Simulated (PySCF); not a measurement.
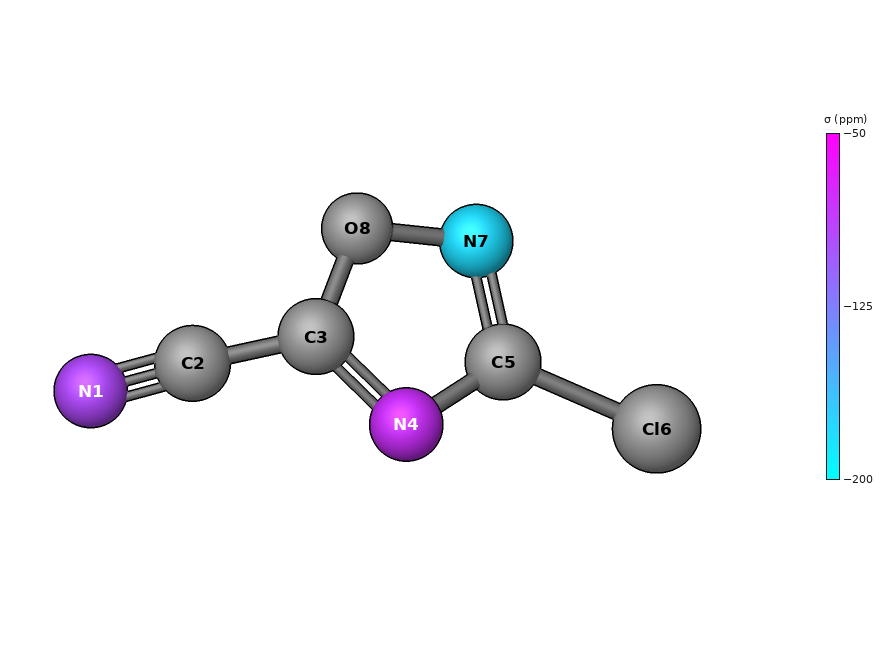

Atoms are coloured by their isotropic NMR shieldings (N only, the others grey). Geometry: a frame of a GFN2-xTB molecular-dynamics simulation, not a minimum. Properties computed with GIAO PBE0/pcSseg-1 NMR shielding, non-relativistic, gas phase (PySCF 2.14.0).

Give the isotropic NMR shieldings of the N atoms atom by atom.

```json
{"atom": "N1", "σ (ppm)": "−94.3"}
{"atom": "N4", "σ (ppm)": "−78.8"}
{"atom": "N7", "σ (ppm)": "−180.5"}
```

The PBE0/pcSseg-1 NMR shielding run behind this (8 atoms in its input) took 32 s on one thread (processor not recorded).
